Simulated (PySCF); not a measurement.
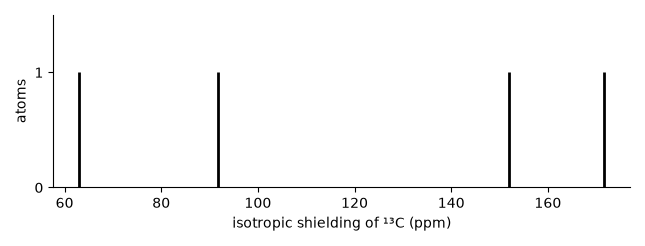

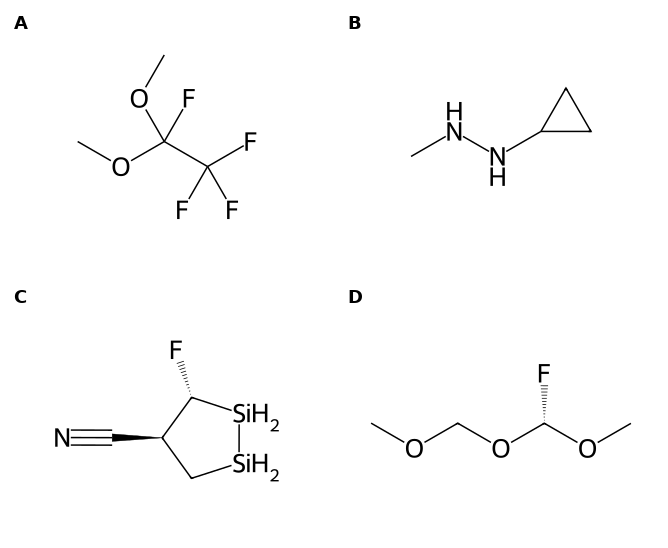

The sticks are computed shieldings of one of the molecules, for one fixed geometry (GFN2-xTB) with near-equal lines merged to their mean. Low shielding means a high chemical shift. Method: GIAO PBE0/pcSseg-1 NMR shielding, non-relativistic, gas phase (PySCF 2.14.0).

> Which molecule gives this pattern?

C, `N#C[C@@H]1C[SiH2][SiH2][C@H]1F`. Its 4 C atoms give lines at 63.1, 91.7, 152.0, 171.6 ppm.

The geometry is semi-empirical. Around Si such bond lengths and angles can be off by a tenth of an ångström or more and by several degrees, and values that hang on the shape move with them.

Cost: 4 timed runs behind this (PBE0/pcSseg-1 NMR shielding; inputs of 16 to 17 atoms) took 19 to 35 s of wall time each, on one thread of various AMD EPYC and Intel Xeon processors. The hosts were shared with other jobs, which can slow a run.
